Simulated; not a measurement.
# CH$_{6}$FGaSi (SMILES F[CH]([SiH3])[GaH2]): what the fields show

Input

```
crystal:
  periodic: [false, false, false]
  atoms:
    - {symbol: F, position_ang: [-1.860991, -0.181360, -0.633189]}
    - {symbol: C, position_ang: [-0.462161, -0.044831, -0.623082]}
    - {symbol: Si, position_ang: [0.284485, -1.340589, 0.532079]}
    - {symbol: Ga, position_ang: [0.072962, 1.817537, -0.170989]}
    - {symbol: H, position_ang: [-0.099603, -0.262132, -1.638470]}
    - {symbol: H, position_ang: [-0.060334, -1.033043, 1.946182]}
    - {symbol: H, position_ang: [1.762903, -1.284075, 0.375288]}
    - {symbol: H, position_ang: [-0.208507, -2.702931, 0.202371]}
    - {symbol: H, position_ang: [-1.027364, 2.850354, 0.239544]}
    - {symbol: H, position_ang: [1.598610, 2.181069, -0.229723]}
basis:
  gaussian: {orbitals: def2-TZVPP}
hamiltonian: {xc: pbe0, dispersion: d4}
output: {orbitals: {seedname: orbitals}}
```

Run with:

```sh
dft run in.yaml --threads 2 --pin off --events-out ev --progress --plain --max-ram 4352MiB
```

Geometry: PBE0-D4/def2-TZVP.

Computed with RKS PBE0-D4/def2-TZVPP.

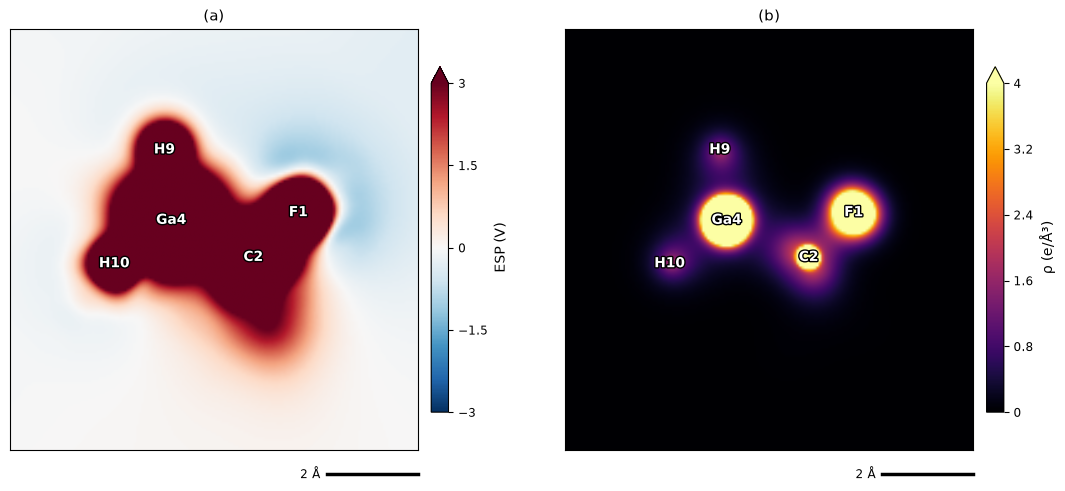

Figure 1. (a) electrostatic potential; (b) total electron density on the plane of atoms F1, C2 and Ga4.

Question: What does the map show?

Answer: Atoms in the plane: F, C, Ga and H. C–F (1.41 Å): ρ at the midpoint is about 1.9 e/Å³, with its minimum of 1.5 e/Å³ about 0.5 Å from C. C–Ga (1.99 Å): the density is about 0.77 e/Å³ at the midpoint. Ga–H (1.56 Å): the density is about 1 e/Å³ at the midpoint. In this plane, outside the dense part of the molecule, the potential is most negative (−1.1 V) near F1.

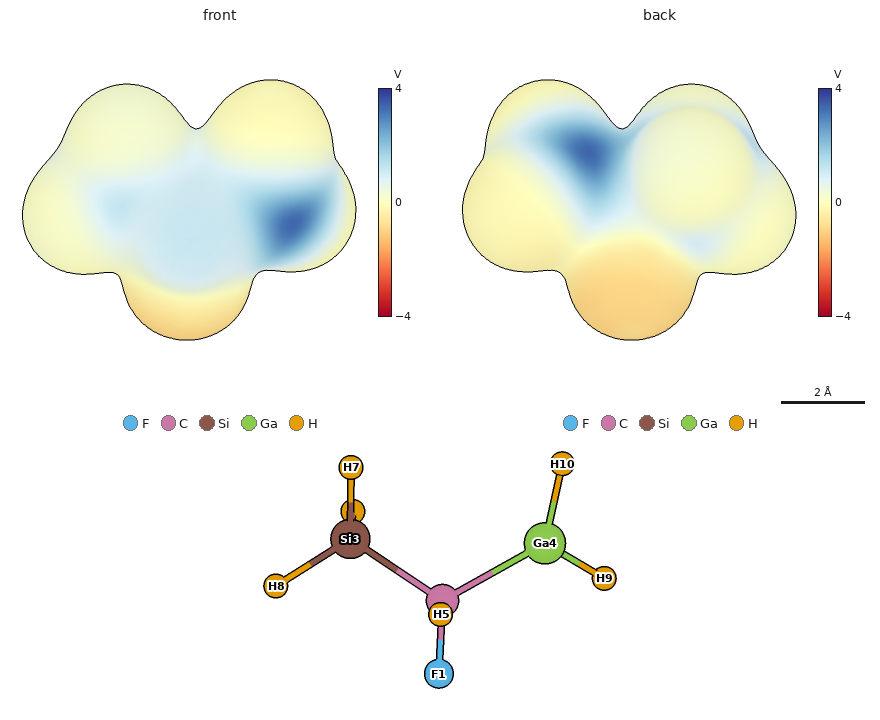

Figure 2. The molecular electrostatic potential painted on the density surface at 0.002 e/bohr³, seen from the front and from behind; red is negative and blue positive. The bare structure is drawn below in the same view.

Question: Which sites attract a positive test charge, and which a negative one?

Answer: A positive charge is drawn to the negative regions and a negative charge to the positive ones. The most negative region (about −1.0 V) lies over F1, the most positive (about +3.2 V) over Ga4.

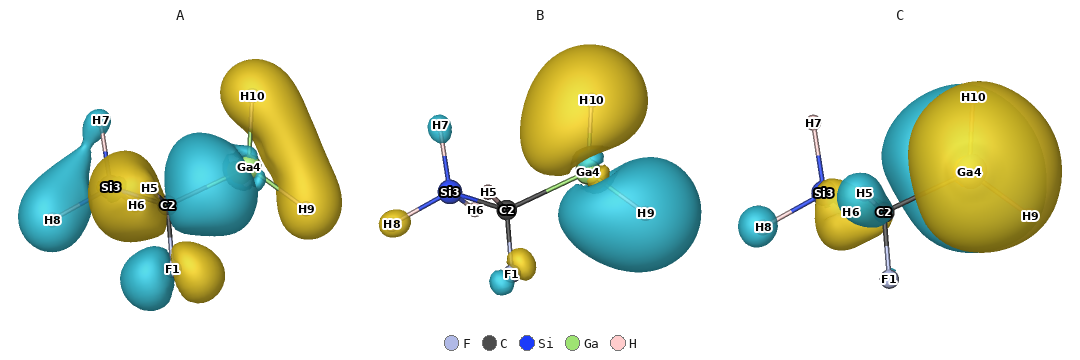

Figure 3. Three frontier orbitals at ±0.08 Å⁻³ᐟ² (yellow and cyan are the two phases), in no order.

Question: Order the three orbitals by energy and name them.

Answer: B is the HOMO−1 (−8.76 eV). It lies mainly on Ga4 (about 40 %), H9 (about 30 %) and H10 (about 30 %). A is the HOMO (−7.66 eV). By Hirshfeld shares it lies mainly on C2 (about 35 %), Ga4 (about 20 %), F1 (about 20 %) and Si3 (about 10 %). C is the LUMO (−1.79 eV). By Hirshfeld shares it lies mainly on Ga4 (about 75 %).

Question: What is the HOMO–LUMO gap?

Answer: 5.87 eV between the orbital energies.

A run of the PBE0-D4/def2-TZVPP single point behind this (10 atoms in its input) needed 6.5 s on 2 threads of Arm Neoverse V1. The host was shared, and the program was a development build.
